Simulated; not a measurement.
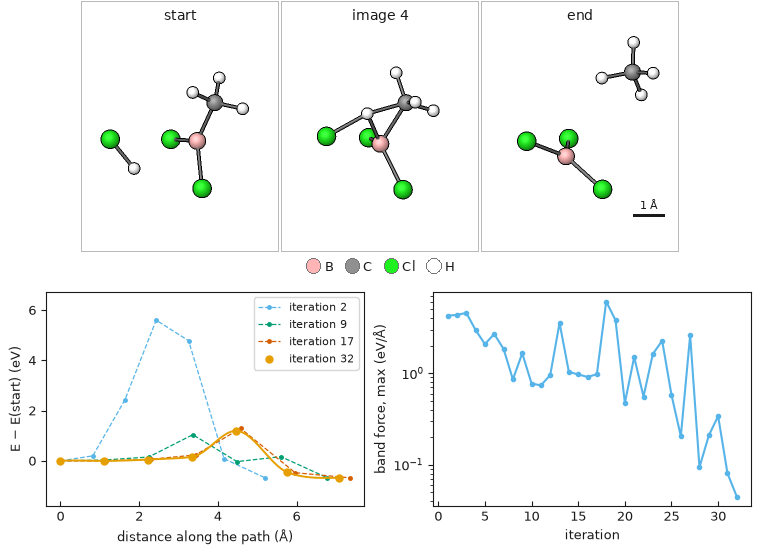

A nudged-elastic-band calculation for CH₄BCl₃, made up of CH3BCl2 and HCl. Images are numbered from 0 (start) to 6 (end). The plot follows the band through its iterations. Style: ball-and-stick. Shown from a free direction.

Level of theory: RKS PBE0-D4/def2-SVP.

Input
```yaml
crystal:
  periodic: [false, false, false]
  atoms:
    - {symbol: B, position_ang: [-0.786567, -0.466459, 0.131310]}
    - {symbol: C, position_ang: [-0.684978, 1.038518, -0.215415]}
    - {symbol: Cl, position_ang: [-0.391074, -1.691990, -1.075097]}
    - {symbol: Cl, position_ang: [-1.241624, -1.030554, 1.718248]}
    - {symbol: H, position_ang: [2.087519, -1.415895, -0.175150]}
    - {symbol: Cl, position_ang: [2.871474, -0.672195, 0.516302]}
    - {symbol: H, position_ang: [-0.957116, 1.243397, -1.252411]}
    - {symbol: H, position_ang: [0.369112, 1.326422, -0.105304]}
    - {symbol: H, position_ang: [-1.266647, 1.668756, 0.457516]}
basis:
  gaussian: {orbitals: def2-SVP}
hamiltonian: {xc: pbe0, dispersion: d4}
neb:
  images: 5
  climbing: true
  max_iterations: 40
  initial_path: idpp
  final_atoms:
    - {symbol: B, position_ang: [-0.166375, -1.979577, 0.513878]}
    - {symbol: C, position_ang: [0.132391, 1.584134, -0.411370]}
    - {symbol: Cl, position_ang: [-0.803853, -2.278788, -1.073650]}
    - {symbol: Cl, position_ang: [-1.228723, -1.501649, 1.801993]}
    - {symbol: H, position_ang: [0.936214, 0.916438, -0.101448]}
    - {symbol: Cl, position_ang: [1.534851, -2.165167, 0.815409]}
    - {symbol: H, position_ang: [-0.818234, 1.051670, -0.398179]}
    - {symbol: H, position_ang: [0.331451, 1.943276, -1.420511]}
    - {symbol: H, position_ang: [0.082378, 2.429662, 0.273878]}
```

Command:
```bash
dft run in.yaml --threads 4 --pin off --events-out ev --progress --plain --max-ram 9574MiB
```

**Did the band converge, and can the barrier be trusted?**

The run is converged, with reservations. The band converged in 32 iterations. The largest component of the band force went from 4.3 to 0.045 eV/Å. The climbing image converged on the top of the path. The largest force component is 0.27 eV/Å at the start and 0.26 eV/Å at the end; unless such forces sit on atoms held in place, that end is no minimum, and the barrier measured from it can be far off. The first iteration put the highest image at 7.23 eV. Forward barrier 1.19 eV, backward barrier 1.87 eV, with image 4 at the top; the reaction energy is −0.68 eV.

Limits of the set-up: the start holds two separate molecules, 2.7 Å apart at their closest, whose relative position is a soft coordinate.

Time and hardware: the run behind this (9 atoms in its input) took 3.5 min of wall time on 4 threads of Intel Xeon Platinum 8488C. The host was shared, so the time is rough. The program was a development build.
